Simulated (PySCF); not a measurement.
# C3H4O2: excited-state relaxation

Wanted: excited-state relaxation for C3H4O2 (`O=CCC=O`).

Computed with PySCF 2.14.0 and routines of our own; the level stands in each step. Atoms count from 0.

## 1. The starting structure

9 atoms, charge 0, multiplicity 1; geometry from: GFN2-xTB.

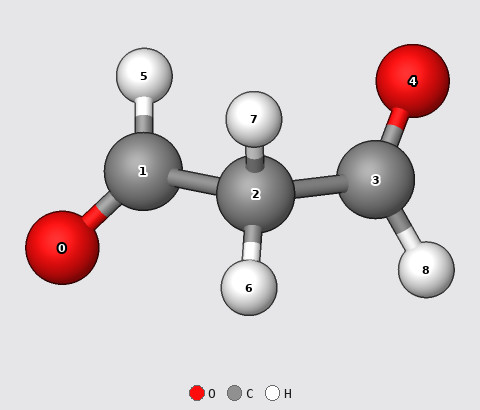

The starting geometry (oxygen red, carbon grey, hydrogen white).

## 2. Optimising the geometry at HF/cc-pVDZ

What the job is given:

```
{"job": {"xc": "HF", "basis": "cc-pVDZ", "grid": 1, "kind": "geom"}, "charge": 0, "multiplicity": 1}
O      1.976972    -0.772508    -0.744666
C      1.164089    -0.465976     0.074057
C      0.093950     0.584981    -0.132353
C     -1.251896    -0.083006     0.020939
O     -1.681904    -0.501766     1.055098
H      1.111451    -0.943573     1.067765
H      0.206086     1.051612    -1.109237
H      0.208838     1.319103     0.667960
H     -1.814024    -0.182872    -0.924743
```

On the command line:

```sh
$ OMP_NUM_THREADS=1 python excited_run.py task.json out
```

One launch serves the whole session: the jobs run in the order shown.

The program printed:

```text
step   0  E = -265.65390078  max force = 0.018672
step   1  E = -265.65492756  max force = 0.005617
step   2  E = -265.65439014  max force = 0.010678
step   3  E = -265.65512067  max force = 0.005060
step   4  E = -265.65513393  max force = 0.004080
step   5  E = -265.65530936  max force = 0.000687
step   6  E = -265.65531325  max force = 0.001584
step   7  E = -265.65534851  max force = 0.000525
step   8  E = -265.65537503  max force = 0.000372
step   9  E = -265.65541035  max force = 0.000516
step  10  E = -265.65546066  max force = 0.000719
step  11  E = -265.65544963  max force = 0.002211
step  12  E = -265.65550819  max force = 0.000597
step  13  E = -265.65554453  max force = 0.000460
step  14  E = -265.65559346  max force = 0.000766
step  15  E = -265.65566485  max force = 0.001056
step  16  E = -265.65562390  max force = 0.003392
step  17  E = -265.65572042  max force = 0.000585
step  18  E = -265.65577183  max force = 0.000539
step  19  E = -265.65584323  max force = 0.000759
step  20  E = -265.65594601  max force = 0.001126
step  21  E = -265.65589543  max force = 0.003676
step  22  E = -265.65601661  max force = 0.000687
step  23  E = -265.65608180  max force = 0.000631
step  24  E = -265.65617112  max force = 0.001022
step  25  E = -265.65629898  max force = 0.001132
step  26  E = -265.65648544  max force = 0.001311
step  27  E = -265.65674771  max force = 0.001237
step  28  E = -265.65709166  max force = 0.002062
step  29  E = -265.65743696  max force = 0.002380
step  30  E = -265.65722664  max force = 0.006686
step  31  E = -265.65728971  max force = 0.005889
step  32  E = -265.65736039  max force = 0.004161
step  33  E = -265.65743867  max force = 0.002677
step  34  E = -265.65747894  max force = 0.000369
step  35  E = -265.65749985  max force = 0.000341
step  36  E = -265.65752504  max force = 0.000263
step  37  E = -265.65755372  max force = 0.000223
step  38  E = -265.65758241  max force = 0.000376
step  39  E = -265.65759986  max force = 0.000325
step  40  E = -265.65760339  max force = 0.000327
optimisation converged
```

Wall time 40 s (1 thread of Arm Neoverse V1, shared host); peak memory 0.39 GiB.

Relaxation path: (not every step is listed) (the energy doesn't fall at every step)

```tsv
step	energy from step 0 (eV)	largest force component (eV/Å)
0	0.0000	0.9602
1	-0.0279	0.2888
2	-0.0133	0.5491
3	-0.0332	0.2602
4	-0.0336	0.2098
5	-0.0383	0.0353
6	-0.0384	0.0815
7	-0.0394	0.0270
8	-0.0401	0.0191
10	-0.0424	0.0370
12	-0.0437	0.0307
14	-0.0461	0.0394
16	-0.0469	0.1744
18	-0.0509	0.0277
20	-0.0557	0.0579
22	-0.0576	0.0353
24	-0.0618	0.0526
26	-0.0703	0.0674
28	-0.0868	0.1060
30	-0.0905	0.3438
32	-0.0941	0.2140
34	-0.0974	0.0190
35	-0.0979	0.0175
36	-0.0986	0.0135
37	-0.0994	0.0115
38	-0.1002	0.0193
39	-0.1007	0.0167
40	-0.1008	0.0168
```

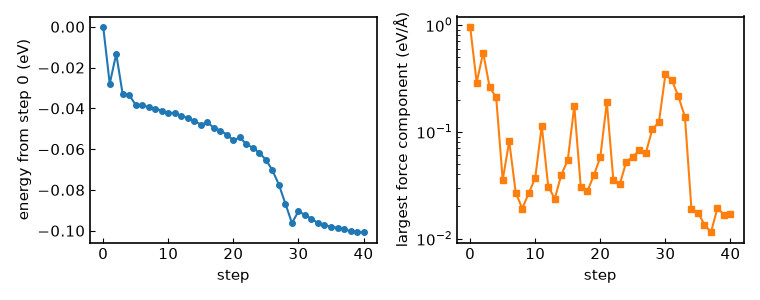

Energy and largest force along the relaxation.

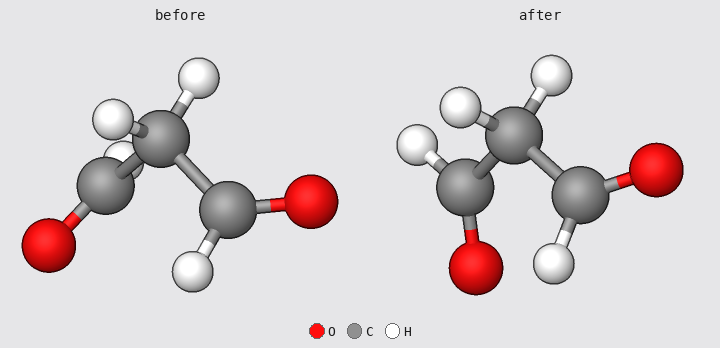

Before and after, at one scale.

Close pairs (by a distance rule), those that changed most:

```tsv
bond	before (Å)	after (Å)	change (Å)
C3–O4	1.196	1.185	-0.010
O0–C1	1.194	1.185	-0.009
C2–H7	1.092	1.097	+0.005
C1–H5	1.104	1.099	-0.004
C2–H6	1.088	1.092	+0.003
C1–C2	1.514	1.511	-0.003
C2–C3	1.510	1.508	-0.002
C3–H8	1.105	1.103	-0.002
```

The final coordinates are the input of the step that follows.

```tsv
at the end point	value
point group (found at 0.08 Å tolerance)	C1
rotational constants (GHz, main isotopes)	14.912, 3.124, 2.721
dipole moment (D)	3.48
```

## 3. Excited-state relaxation: TDA HF/cc-pVDZ

What the job is given:

```
{"job": {"kind": "xopt", "state": "S1", "method": "TDA", "freq": false, "xc": "HF", "basis": "cc-pVDZ", "grid": 1}, "charge": 0, "multiplicity": 1}
O      2.224871    -0.269309    -0.539114
C      1.254152    -0.310193     0.139061
C      0.023297     0.521266    -0.138458
C     -1.268711    -0.246931    -0.016494
O     -1.333151    -1.391123     0.286628
H      1.206274    -0.950585     1.031396
H      0.098483     0.965239    -1.133149
H     -0.012139     1.351746     0.577075
H     -2.180397     0.335421    -0.231902
```

Method: TDA HF/cc-pVDZ excited-state geometry optimisation, gas phase.

The program printed:

```text
final grid: 35792 points
cycle   1  E = -265.4247177138  dE =  1.182e+00  |g| = 9.860e-01  |ddm| = 5.012e+00
cycle   2  E = -265.5259420199  dE = -1.012e-01  |g| = 8.378e-01  |ddm| = 2.257e+00
cycle   3  E = -265.6545405042  dE = -1.286e-01  |g| = 6.825e-02  |ddm| = 1.054e+00
cycle   4  E = -265.6571285518  dE = -2.588e-03  |g| = 2.540e-02  |ddm| = 1.865e-01
cycle   5  E = -265.6575116069  dE = -3.831e-04  |g| = 1.090e-02  |ddm| = 7.051e-02
cycle   6  E = -265.6575957496  dE = -8.414e-05  |g| = 3.668e-03  |ddm| = 4.069e-02
cycle   7  E = -265.6576029176  dE = -7.168e-06  |g| = 9.299e-04  |ddm| = 1.132e-02
cycle   8  E = -265.6576033535  dE = -4.359e-07  |g| = 3.024e-04  |ddm| = 2.833e-03
cycle   9  E = -265.6576033850  dE = -3.147e-08  |g| = 1.007e-04  |ddm| = 6.419e-04
cycle  10  E = -265.6576033909  dE = -5.933e-09  |g| = 3.919e-05  |ddm| = 2.632e-04
cycle  11  E = -265.6576033926  dE = -1.692e-09  |g| = 2.084e-05  |ddm| = 1.216e-04
cycle  12  E = -265.6576033933  dE = -6.766e-10  |g| = 1.112e-05  |ddm| = 8.811e-05
converged SCF energy = -265.6576033933

vertical S1 at the ground-state geometry: 5.0190 eV
step    E(state)/Eh    max force   excitation/eV  root
  0    -265.47004846   0.113605     5.0672      1
  1    -265.47110093   0.085269     4.3953      1
  2    -265.47995261   0.028732     4.4424      1
  3    -265.48013569   0.018379     4.5170      1
  4    -265.48163646   0.007440     4.5069      1
  5    -265.48202351   0.003067     4.4827      1
  6    -265.48227341   0.003956     4.4566      1
  7    -265.48267932   0.005742     4.3672      1
  8    -265.48317127   0.004522     4.0882      1
  9    -265.48337421   0.003446     4.1506      1
 10    -265.48353235   0.001732     4.1198      1
 11    -265.48369587   0.001607     4.0829      1
 12    -265.48423528   0.008192     4.0358      1
 13    -265.48447626   0.014296     4.0799      1
 14    -265.48502073   0.008389     4.1223      1
 15    -265.48529660   0.001836     4.0926      1
 16    -265.48533742   0.000667     4.1361      1
 17    -265.48534062   0.000276     4.1253      1
optimisation converged
vertical emission 4.1253 eV, adiabatic 4.6875 eV, Stokes shift 0.8937 eV, reorganisation 0.3315 (excited) and 0.5622 eV (ground)
in cyclohexane: absorption 5.0794 eV (f = 0.0001, root 1), emission 4.2188 eV (f = 0.0010, root 1)
in methanol: absorption 5.1781 eV (f = 0.0001, root 1), emission 4.3558 eV (f = 0.0012, root 1)
```

Wall time 30 s (1 thread of Arm Neoverse V1, shared host); peak memory 0.4 GiB.

In short:

```tsv
quantity	value
vertical absorption, S1	5.02 eV
adiabatic energy, S1	4.69 eV
vertical emission, S1	4.13 eV
Stokes shift, S1	0.89 eV
geometry moved (RMSD), S1	0.464 Å
```

Bonds of the start that changed most:

```tsv
bond	start (Å)	end (Å)
O0–C1	1.185	1.255
C1–C2	1.511	1.519
C2–H6	1.092	1.099
C1–H5	1.099	1.094
C2–H7	1.097	1.095
C3–O4	1.185	1.183
```

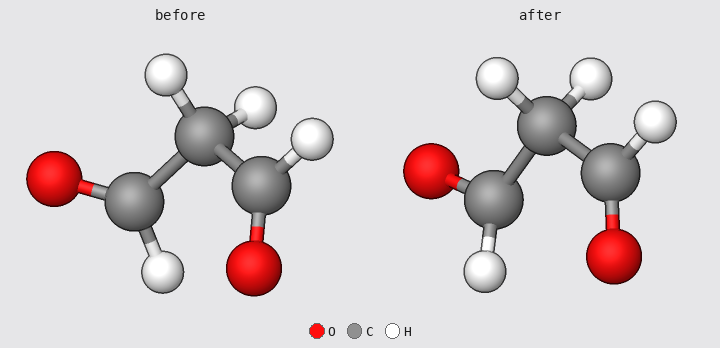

Before and after.

## 4. Excited-state relaxation: TDA HF/cc-pVDZ

Settings changed since step 3:

```diff
@@ -1,2 +1,2 @@
-{"job": {"kind": "xopt", "state": "S1", "method": "TDA", "freq": false, "xc": "HF", "basis": "cc-pVDZ", "grid": 1}, "charge": 0, "multiplicity": 1}
+{"job": {"kind": "xopt", "state": "S1", "method": "TDA", "freq": false, "xc": "HF", "basis": "cc-pVDZ", "grid": 0, "rattle": 0, "maxiter": 30, "scf": {"max_cycle": 99}}, "charge": 0, "multiplicity": 1}
 O      2.224871    -0.269309    -0.539114
```

Level: TDA HF/cc-pVDZ excited-state geometry optimisation, gas phase.

The program printed:

```text
final grid: 7912 points
cycle   1  E = -265.4247177138  dE =  1.182e+00  |g| = 9.860e-01  |ddm| = 5.012e+00
cycle   2  E = -265.5259420199  dE = -1.012e-01  |g| = 8.378e-01  |ddm| = 2.257e+00
cycle   3  E = -265.6545405042  dE = -1.286e-01  |g| = 6.825e-02  |ddm| = 1.054e+00
cycle   4  E = -265.6571285518  dE = -2.588e-03  |g| = 2.540e-02  |ddm| = 1.865e-01
cycle   5  E = -265.6575116069  dE = -3.831e-04  |g| = 1.090e-02  |ddm| = 7.051e-02
cycle   6  E = -265.6575957496  dE = -8.414e-05  |g| = 3.668e-03  |ddm| = 4.069e-02
cycle   7  E = -265.6576029176  dE = -7.168e-06  |g| = 9.299e-04  |ddm| = 1.132e-02
cycle   8  E = -265.6576033535  dE = -4.359e-07  |g| = 3.024e-04  |ddm| = 2.833e-03
cycle   9  E = -265.6576033850  dE = -3.147e-08  |g| = 1.007e-04  |ddm| = 6.419e-04
cycle  10  E = -265.6576033909  dE = -5.933e-09  |g| = 3.919e-05  |ddm| = 2.632e-04
cycle  11  E = -265.6576033926  dE = -1.692e-09  |g| = 2.084e-05  |ddm| = 1.216e-04
cycle  12  E = -265.6576033933  dE = -6.766e-10  |g| = 1.112e-05  |ddm| = 8.811e-05
converged SCF energy = -265.6576033933

vertical S1 at the ground-state geometry: 5.0190 eV
step    E(state)/Eh    max force   excitation/eV  root
  0    -265.47315921   0.100548     5.0190      1
  1    -265.39154184   0.435415     4.3552      1
  2    -265.47203523   0.131919     4.4404      1
  3    -265.48119831   0.016652     4.4953      1
  4    -265.48158741   0.008397     4.5075      1
  5    -265.48202757   0.003599     4.5294      1
  6    -265.48225912   0.001199     4.5131      1
  7    -265.48256025   0.004060     4.4898      1
  8    -265.48311268   0.005762     4.4542      1
  9    -265.48380748   0.006020     4.4127      1
 10    -265.48420961   0.002856     4.4116      1
 11    -265.48444602   0.001401     4.4270      1
 12    -265.48458159   0.001448     4.4302      1
 13    -265.48475648   0.002292     4.4267      1
 14    -265.48482995   0.001531     4.4155      1
 15    -265.48488138   0.001987     4.3926      1
 16    -265.48500285   0.003926     4.2837      1
 17    -265.48508181   0.006876     4.1365      1
 18    -265.48525384   0.004948     4.1395      1
 19    -265.48533816   0.001752     4.0957      1
 20    -265.48534350   0.000303     4.1159      1
optimisation converged
vertical emission 4.1159 eV, adiabatic 4.6874 eV, Stokes shift 0.9031 eV, reorganisation 0.3315 (excited) and 0.5716 eV (ground)
```

Wall time 28 s (1 thread of Arm Neoverse V1, shared host); peak memory 0.4 GiB.

These settings were drawn to be risky (rattle 0; maxiter 30; xc HF; basis cc-pVDZ; grid 0; scf {'max cycle': 99}); the run ended normally, but its values are left out of the summary.

## 5. Excited-state relaxation: UKS HF/cc-pVDZ

Settings changed since step 4:

```diff
@@ -1,2 +1,2 @@
-{"job": {"kind": "xopt", "state": "S1", "method": "TDA", "freq": false, "xc": "HF", "basis": "cc-pVDZ", "grid": 0, "rattle": 0, "maxiter": 30, "scf": {"max_cycle": 99}}, "charge": 0, "multiplicity": 1}
+{"job": {"kind": "xopt", "state": "T1", "method": "UKS", "freq": false, "xc": "HF", "basis": "cc-pVDZ", "grid": 1}, "charge": 0, "multiplicity": 1}
 O      2.224871    -0.269309    -0.539114
```

With the program's defaults for keys left out, this is: UKS HF/cc-pVDZ excited-state geometry optimisation, gas phase.

The program printed:

```text
final grid: 35792 points
cycle   1  E = -265.4247177138  dE =  1.182e+00  |g| = 9.860e-01  |ddm| = 5.012e+00
cycle   2  E = -265.5259420199  dE = -1.012e-01  |g| = 8.378e-01  |ddm| = 2.257e+00
cycle   3  E = -265.6545405042  dE = -1.286e-01  |g| = 6.825e-02  |ddm| = 1.054e+00
cycle   4  E = -265.6571285518  dE = -2.588e-03  |g| = 2.540e-02  |ddm| = 1.865e-01
cycle   5  E = -265.6575116069  dE = -3.831e-04  |g| = 1.090e-02  |ddm| = 7.051e-02
cycle   6  E = -265.6575957496  dE = -8.414e-05  |g| = 3.668e-03  |ddm| = 4.069e-02
cycle   7  E = -265.6576029176  dE = -7.168e-06  |g| = 9.299e-04  |ddm| = 1.132e-02
cycle   8  E = -265.6576033535  dE = -4.359e-07  |g| = 3.024e-04  |ddm| = 2.833e-03
cycle   9  E = -265.6576033850  dE = -3.147e-08  |g| = 1.007e-04  |ddm| = 6.419e-04
cycle  10  E = -265.6576033909  dE = -5.933e-09  |g| = 3.919e-05  |ddm| = 2.632e-04
cycle  11  E = -265.6576033926  dE = -1.692e-09  |g| = 2.084e-05  |ddm| = 1.216e-04
cycle  12  E = -265.6576033933  dE = -6.766e-10  |g| = 1.112e-05  |ddm| = 8.811e-05
converged SCF energy = -265.6576033933

vertical T1 at the ground-state geometry: 3.0724 eV
step    E(state)/Eh    max force   <S^2>
  0    -265.53990453   0.197978    2.0164
  1    -265.56645381   0.054615    2.0173
  2    -265.57284182   0.019764    2.0167
  3    -265.56828907   0.030317    2.0163
  4    -265.57367420   0.008988    2.0165
  5    -265.57444052   0.005042    2.0163
  6    -265.57490011   0.008806    2.0160
  7    -265.57490800   0.011285    2.0145
  8    -265.57673142   0.008672    2.0145
  9    -265.57754762   0.002739    2.0140
 10    -265.57761010   0.002917    2.0137
 11    -265.57766927   0.000939    2.0138
 12    -265.57767241   0.000543    2.0138
 13    -265.57767576   0.000273    2.0138
optimisation converged
vertical emission 0.6389 eV, adiabatic 2.1749 eV, Stokes shift 2.4335 eV, reorganisation 0.8975 (excited) and 1.5360 eV (ground)
```

Run time: 22 s. Hardware: 1 thread of Arm Neoverse V1, shared host; peak memory 0.4 GiB.

In short:

```tsv
quantity	value
vertical gap at the ground-state geometry, T1	3.07 eV
adiabatic energy, T1	2.17 eV
vertical gap at the relaxed geometry, T1	0.64 eV
difference of the two gaps, T1	2.43 eV
geometry moved (RMSD), T1	0.138 Å
```

Bonds of the start that changed most:

```tsv
bond	start (Å)	end (Å)
O0–C1	1.185	1.340
C1–H5	1.099	1.085
C1–C2	1.511	1.505
C2–C3	1.508	1.513
C2–H6	1.092	1.094
C3–H8	1.103	1.105
```

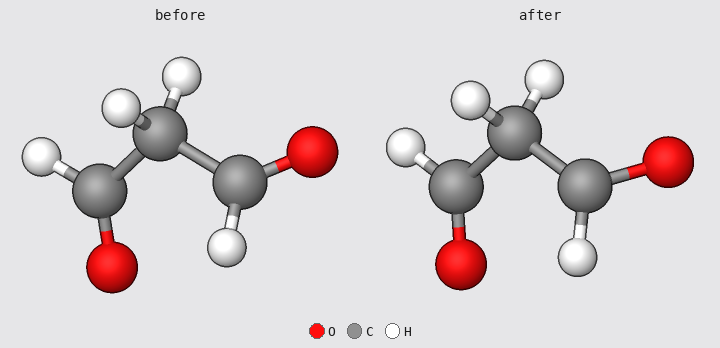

Before and after.

## 6. Excited-state relaxation: TDA HF/cc-pVDZ

Settings changed since step 5:

```diff
@@ -1,2 +1,2 @@
-{"job": {"kind": "xopt", "state": "T1", "method": "UKS", "freq": false, "xc": "HF", "basis": "cc-pVDZ", "grid": 1}, "charge": 0, "multiplicity": 1}
+{"job": {"kind": "xopt", "state": "T1", "method": "TDA", "xc": "HF", "basis": "cc-pVDZ", "grid": 1}, "charge": 0, "multiplicity": 1}
 O      2.224871    -0.269309    -0.539114
```

Method: TDA HF/cc-pVDZ excited-state geometry optimisation, gas phase.

The program printed:

```text
final grid: 35792 points
cycle   1  E = -265.4247177138  dE =  1.182e+00  |g| = 9.860e-01  |ddm| = 5.012e+00
cycle   2  E = -265.5259420199  dE = -1.012e-01  |g| = 8.378e-01  |ddm| = 2.257e+00
cycle   3  E = -265.6545405042  dE = -1.286e-01  |g| = 6.825e-02  |ddm| = 1.054e+00
cycle   4  E = -265.6571285518  dE = -2.588e-03  |g| = 2.540e-02  |ddm| = 1.865e-01
cycle   5  E = -265.6575116069  dE = -3.831e-04  |g| = 1.090e-02  |ddm| = 7.051e-02
cycle   6  E = -265.6575957496  dE = -8.414e-05  |g| = 3.668e-03  |ddm| = 4.069e-02
cycle   7  E = -265.6576029176  dE = -7.168e-06  |g| = 9.299e-04  |ddm| = 1.132e-02
cycle   8  E = -265.6576033535  dE = -4.359e-07  |g| = 3.024e-04  |ddm| = 2.833e-03
cycle   9  E = -265.6576033850  dE = -3.147e-08  |g| = 1.007e-04  |ddm| = 6.419e-04
cycle  10  E = -265.6576033909  dE = -5.933e-09  |g| = 3.919e-05  |ddm| = 2.632e-04
cycle  11  E = -265.6576033926  dE = -1.692e-09  |g| = 2.084e-05  |ddm| = 1.216e-04
cycle  12  E = -265.6576033933  dE = -6.766e-10  |g| = 1.112e-05  |ddm| = 8.811e-05
converged SCF energy = -265.6576033933

vertical T1 at the ground-state geometry: 4.2144 eV
step    E(state)/Eh    max force   excitation/eV  root
  0    -265.49959670   0.111906     4.2632      1
  1    -265.49905595   0.105457     3.5840      1
  2    -265.50840943   0.054780     3.6084      1
  3    -265.50279368   0.087596     3.7351      1
  4    -265.51010249   0.031970     3.6921      1
  5    -265.51249341   0.007294     3.6067      1
  6    -265.51349772   0.008690     3.4679      1
  7    -265.51288904   0.029862     2.6000      1
  8    -265.51595279   0.015064     2.7444      1
  9    -265.51645184   0.006674     2.5611      1
 10    -265.51661229   0.004708     2.6155      1
 11    -265.51663851   0.001033     2.6182      1
 12    -265.51664252   0.000214     2.6225      1
optimisation converged
vertical emission 2.6225 eV, adiabatic 3.8357 eV, Stokes shift 1.5919 eV, reorganisation 0.3787 (excited) and 1.2132 eV (ground)
```

Run time: 18 s. Hardware: 1 thread of Arm Neoverse V1, shared host; peak memory 0.4 GiB.

Key values:

```tsv
quantity	value
vertical gap at the ground-state geometry, T1	4.21 eV
adiabatic energy, T1	3.84 eV
vertical gap at the relaxed geometry, T1	2.62 eV
difference of the two gaps, T1	1.59 eV
geometry moved (RMSD), T1	0.154 Å
```

Bonds of the start that changed most:

```tsv
bond	start (Å)	end (Å)
O0–C1	1.185	1.258
C1–C2	1.511	1.531
C1–H5	1.099	1.104
C2–C3	1.508	1.511
C2–H7	1.097	1.095
C3–H8	1.103	1.105
```

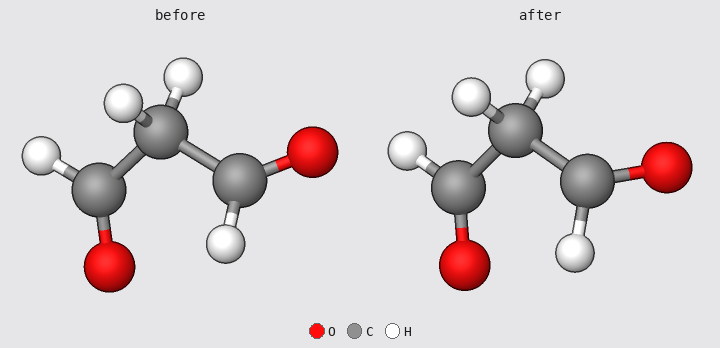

Before and after.

## 7. Outcome

| quantity | value |
| --- | --- |
| point group | C1 |
| rotational constants (main isotopes) | 14.91, 3.12, 2.72 GHz |
| vertical absorption, S1 (step 3, TDA HF/cc-pVDZ) | 5.02 eV |
| adiabatic energy, S1 (step 3, TDA HF/cc-pVDZ) | 4.69 eV |
| vertical emission, S1 (step 3, TDA HF/cc-pVDZ) | 4.13 eV |
| Stokes shift, S1 (step 3, TDA HF/cc-pVDZ) | 0.89 eV |
| vertical gap at the ground-state geometry, T1 (step 5, UKS HF/cc-pVDZ) | 3.07 eV |
| adiabatic energy, T1 (step 5, UKS HF/cc-pVDZ) | 2.17 eV |
| vertical gap at the relaxed geometry, T1 (step 5, UKS HF/cc-pVDZ) | 0.64 eV |
| difference of the two gaps, T1 (step 5, UKS HF/cc-pVDZ) | 2.43 eV |
| vertical gap at the ground-state geometry, T1 (step 6, TDA HF/cc-pVDZ) | 4.21 eV |
| adiabatic energy, T1 (step 6, TDA HF/cc-pVDZ) | 3.84 eV |
| vertical gap at the relaxed geometry, T1 (step 6, TDA HF/cc-pVDZ) | 2.62 eV |
| difference of the two gaps, T1 (step 6, TDA HF/cc-pVDZ) | 1.59 eV |

What this shows: The optimisation took 40 steps and gained 0.101 eV; among the close pairs (by a distance rule), C3–O4 changed most, from 1.196 to 1.185 Å. No frequency check was run at this level, so the end point may be a saddle. In step 3 the harmonic model is doubtful. Where no frequencies were run, the relaxed excited state may be a saddle. In step 3 (excited-state relaxation), among the bonds O0–C1 changes most, from 1.185 to 1.255 Å. The atoms move far more than that, so angles or torsions carry the main change. In step 5 the gap at the relaxed geometry is under 0.8 eV, where a single closed-shell reference fails, so that gap and differences built on it are unreliable. In step 5 (excited-state relaxation), among the bonds O0–C1 changes most, from 1.185 to 1.340 Å. In step 6 (excited-state relaxation), among the bonds O0–C1 changes most, from 1.185 to 1.258 Å. ΔSCF (UKS) and response values aren't on one footing and may follow different states, so their differences aren't method errors alone, and singlets and triplets from the two don't rank.
